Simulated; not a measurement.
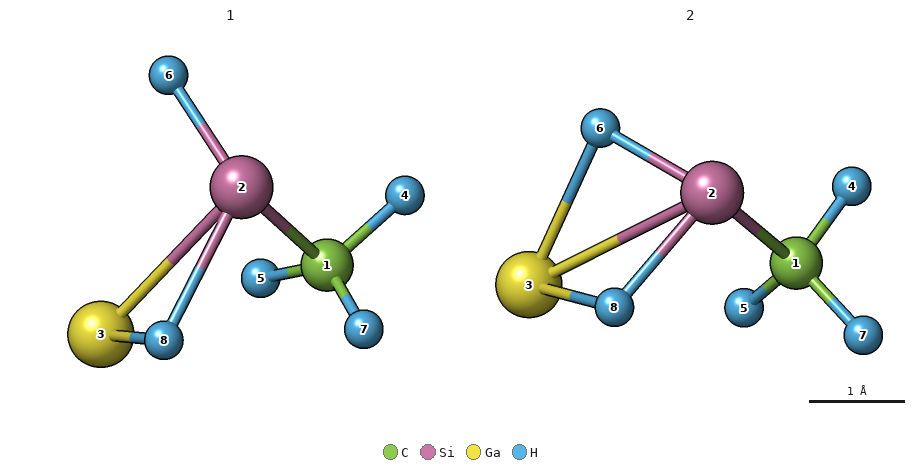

Two geometries of CH$_{5}$GaSi, drawn at one scale. One is the start of a relaxation, the other its converged end. The picture is a ball-and-stick view, seen at a tilt.

Theory: RKS BHLYP/def2-SVP. Set-up: no spin polarisation; force threshold 0.02 eV/Å; at most 50 steps.

Question: Which one is relaxed?

Answer: Structure 2 is the relaxed one. The run was meant to prepare an end point of a later path (hydrogen shift) calculation, from a guessed geometry; whether the relaxed structure still is that end point isn't judged here. The energy falls by 3.021 eV in 8 accepted moves (9 points after the start). Largest force component: 4.8 eV/Å at the start, 0.019 eV/Å at the end. The line search rejected the trial step at point 6 of the run, counted from 0. Ga3 moves most after the best rigid fit: 0.64 Å. Largest moves by element: Ga 0.64 Å, H 0.63 Å, Si 0.31 Å, C 0.13 Å. Among the contacts that change: Ga3–H6 2.897 → 1.968 Å, Ga3–H8 1.618 → 1.968 Å, Ga3–H5 2.103 → 2.423 Å, Si2–Ga3 2.431 → 2.683 Å. Among the angles between lasting bonds that change: Ga3–Si2–H6 92.1° → 46.7°, H5–C1–H7 133.5° → 105.5°, Si2–C1–H7 85.8° → 107.1°.

The BHLYP/def2-SVP relaxation behind this (8 atoms in its input) needed 15 s (wall time) on 2 threads of Intel Xeon 6975P-C (Granite Rapids), with a peak memory of 0.2 GiB. Launch command: `dft run input.yaml --threads 2 --pin off --max-ram 3072MiB --backend cpu --events-out ev --progress --plain --runs-dir out`. The host was shared, and the program was a development build.
